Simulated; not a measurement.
BH$_{3}$O$_{2}$F$_{2}$: several calculations on one system

## 1. Relaxation

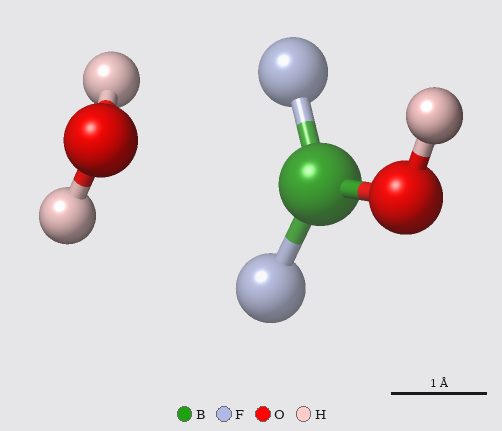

BH3O2F2, before the relaxation. A ball-and-stick model, seen from a free direction.

The run was meant to prepare an end point of a later path (reaction) calculation, from a guessed geometry; whether the relaxed structure still is that end point isn't judged here.

Level of theory: RKS PBE/def2-SVP.

The input:
```yaml
crystal:
  periodic: [false, false, false]
  atoms:
    - { symbol: B, position_ang: [-0.023952, -0.34593, 0.027165] }
    - { symbol: F, position_ang: [-0.221201, -0.685438, 1.307031] }
    - { symbol: F, position_ang: [1.233873, -0.097356, -0.35622] }
    - { symbol: O, position_ang: [-1.004158, -0.398557, -0.904404] }
    - { symbol: H, position_ang: [-1.874317, -0.576697, -0.50718] }
    - { symbol: O, position_ang: [-0.114097, 2.026209, 1.100379] }
    - { symbol: H, position_ang: [0.811472, 2.164616, 0.820854] }
    - { symbol: H, position_ang: [-0.016019, 1.363052, 1.829274] }
basis:
  gaussian: { orbitals: def2-SVP }
hamiltonian:
  xc: pbe
relax:
  f_tol: 0.03
  max_steps: 50
```

Launched with:
```bash
dft run input.yaml --threads 2 --pin off --max-ram 3072MiB --backend cpu --events-out ev --progress --plain --runs-dir out
```

Predict the outcome.

Over 8 geometry steps the energy falls by 0.087 eV. The largest force component goes from 0.52 to 0.015 eV/Å. The atom that moves furthest after the best rigid fit is O6 (0.39 Å). By element the largest moves are O 0.39 Å, H 0.34 Å, B 0.18 Å, F 0.18 Å. Some distances before and after: B1–O6 2.605 → 2.053 Å, B1–F2 1.339 → 1.363 Å, B1–O4 1.353 → 1.368 Å, O6–H8 0.990 → 0.978 Å.

Step by step:

```
step  E − E(0), eV  largest force component, eV/Å
   0        0.0000                         0.5156
   1       -0.0204                         0.9791
   2       -0.0501                         0.9100
   3       -0.0701                         0.5779
   4       -0.0802                         0.3102
   5       -0.0841                         0.2169
   6       -0.0854                         0.1238
   7       -0.0858                         0.0696
   8       -0.0866                         0.0148
```

Final geometry:

```xyz
8

B    -0.0174   -0.2076    0.1421
F    -0.2426   -0.8605    1.3168
F     1.2797   -0.0425   -0.2201
O    -0.9583   -0.1906   -0.8514
H    -1.8313   -0.4430   -0.5058
O    -0.1723    1.6615    0.9783
H     0.6155    2.0688    0.5663
H     0.1185    1.4639    1.8908
```

The end point in the same view:

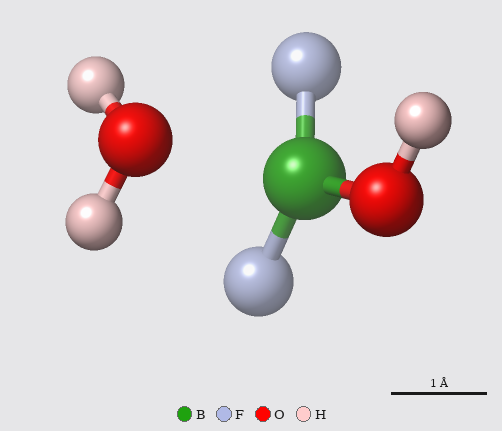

## 2. Relaxation

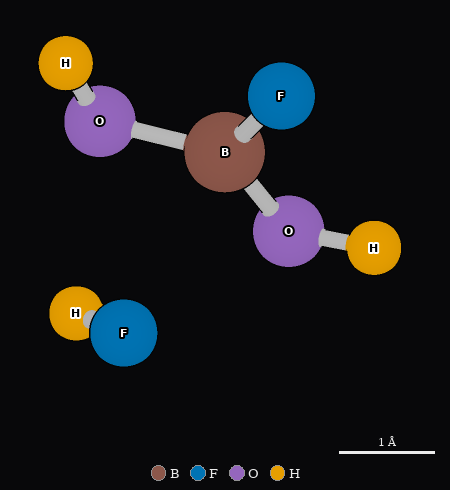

Starting structure of BH3O2F2. Style: ball-and-stick. Shown at a tilt.

The run was meant to prepare an end point of a later path (reaction) calculation, from a guessed geometry; whether the relaxed structure still is that end point isn't judged here.

All numbers below come from an electronic-structure code, RKS PBE/def2-SVP.

The input:
```yaml
crystal:
  periodic: [false, false, false]
  atoms:
    - { symbol: B, position_ang: [-0.087569, 0.502362, -0.17492] }
    - { symbol: F, position_ang: [-0.04008, -0.325907, 2.210926] }
    - { symbol: F, position_ang: [1.007273, -0.158593, -0.600155] }
    - { symbol: O, position_ang: [-1.345449, 0.033658, -0.39594] }
    - { symbol: H, position_ang: [-1.323896, -0.854888, -0.790537] }
    - { symbol: O, position_ang: [0.041736, 1.758681, 0.409838] }
    - { symbol: H, position_ang: [0.985432, 1.982213, 0.496585] }
    - { symbol: H, position_ang: [-0.445846, 0.512374, 2.161103] }
basis:
  gaussian: { orbitals: def2-SVP }
hamiltonian:
  xc: pbe
relax:
  f_tol: 0.03
  max_steps: 50
output:
  orbitals: {}
```

Launched with:
```bash
dft run input.yaml --threads 2 --pin off --max-ram 3072MiB --backend cpu --events-out ev --progress --plain --runs-dir out
```

Q: What does the optimiser find from here?

A: F2 moves most after the best rigid fit: 0.30 Å. By element the largest moves are F 0.30 Å, H 0.28 Å, O 0.22 Å, B 0.06 Å. Among the contacts that change: F2–H8 0.933 → 0.949 Å, B1–O6 1.392 → 1.384 Å, B1–O4 1.360 → 1.354 Å. Over 7 geometry steps the energy falls by 0.080 eV. Largest force component: 0.61 eV/Å at the start, 0.01 eV/Å at the end. The run took 4.1 s on 2 threads of AMD EPYC 9R45 96-Core Processor (Zen 5), on a shared host, peak memory 0.14 GiB.

The structure at the end:

```xyz
8

B    -0.1170    0.4640   -0.2133
F    -0.0915   -0.1918    2.4693
F     0.9918   -0.1112   -0.7221
O    -1.3604   -0.0102   -0.4642
H    -1.3370   -0.8492   -0.9563
O     0.0017    1.6068    0.5587
H     0.9311    1.8977    0.6034
H    -0.2272    0.6438    2.0413
```

The end point in the same view:

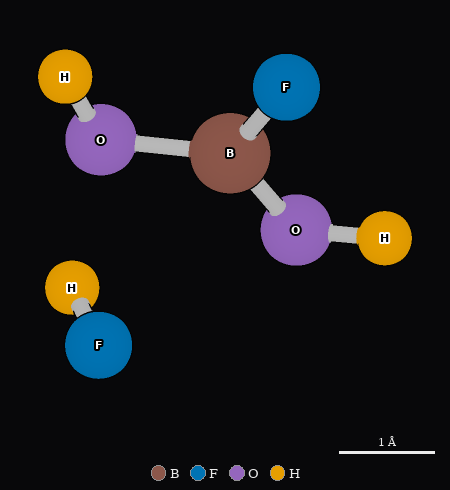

Limits of the set-up: the start holds two separate molecules, 2.2 Å apart at their closest, whose relative position is a soft coordinate and is computed without a dispersion correction.

## 3. Path

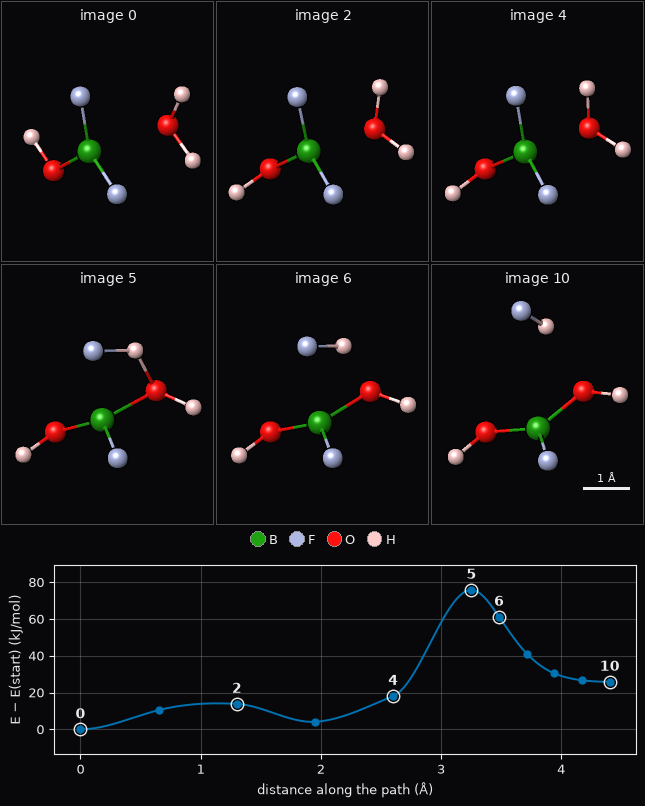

NEB run on BH3O2F2. Images are numbered from 0 (start) to 10 (end). Style: ball-and-stick. Shown from a free direction.

The calculation used RKS PBE/def2-SVP. Settings: 9 movable images; climbing image; force threshold 0.05 eV/Å; iteration limit 60; starting path through a guess of the saddle point.

**Read off the barrier and say what moves.**

The highest point, image 5, lies 75.9 kJ/mol above the start and 50.0 kJ/mol above the end; the end is at +25.9 kJ/mol relative to the start. The profile has 2 maxima (images 2, 5) with a dip at image 3 (+4.1 kJ/mol), so the process runs in steps. The path has more than one stage, and so few images may leave a stage unresolved. Breaking: B–F (1.36 → 2.76 Å), H–O (0.98 → 1.78 Å). Forming: B–O (2.05 → 1.38 Å), F–H (2.42 → 0.95 Å). The band converged in 25 iterations. The largest component of the band force went from 44 to 0.041 eV/Å. The climbing image converged on the top of the path. Its vibrational analysis gives one imaginary mode (778i cm⁻¹), as a transition state must have.

The run took 91 s on 2 threads of AMD EPYC 9R45 96-Core Processor (Zen 5), on a shared host, peak memory 0.13 GiB.
